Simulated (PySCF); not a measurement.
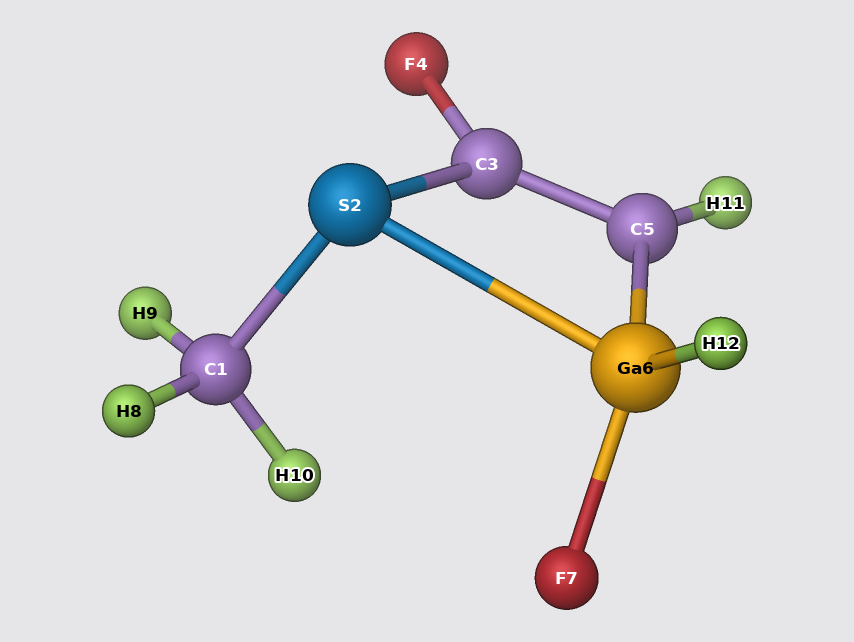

Computed geometry: GFN2-xTB optimisation. No frequency run is at hand to confirm it as a minimum. Properties computed with B3LYP/pcJ-1 (pcSseg-1 on Ga) indirect spin-spin coupling, non-relativistic, gas phase (PySCF 2.14.0). Isotopes: 13C, 19F, 1H, 33S.

Give the spin–spin coupling constants of these pairs, with the number of bonds between them: C3/F4, S2/F4, F4/C5, C5/F7, F7/H12, C1/F4, C3/F7, F4/H11.

```csv
pair,bonds apart,J (Hz)
"C3, F4",1,−436.8
"S2, F4",2,7.2
"F4, C5",2,−26.0
"C5, F7",2,9.2
"F7, H12",2,68.9
"C1, F4",3,−3.8
"C3, F7",3,6.0
"F4, H11",3,8.9
```

Density functionals are unreliable for couplings to fluorine, so those rows may be far off.

The geometry is semi-empirical. Around Ga such bond lengths and angles can be off by a tenth of an ångström or more and by several degrees, and values that hang on the shape move with them.

Cost: the PySCF run behind this (12 atoms in its input) needed 39 s (wall time) on one thread of AMD EPYC 9B45, with a peak memory of 1 GiB. The host was shared with other jobs, which can slow a run.
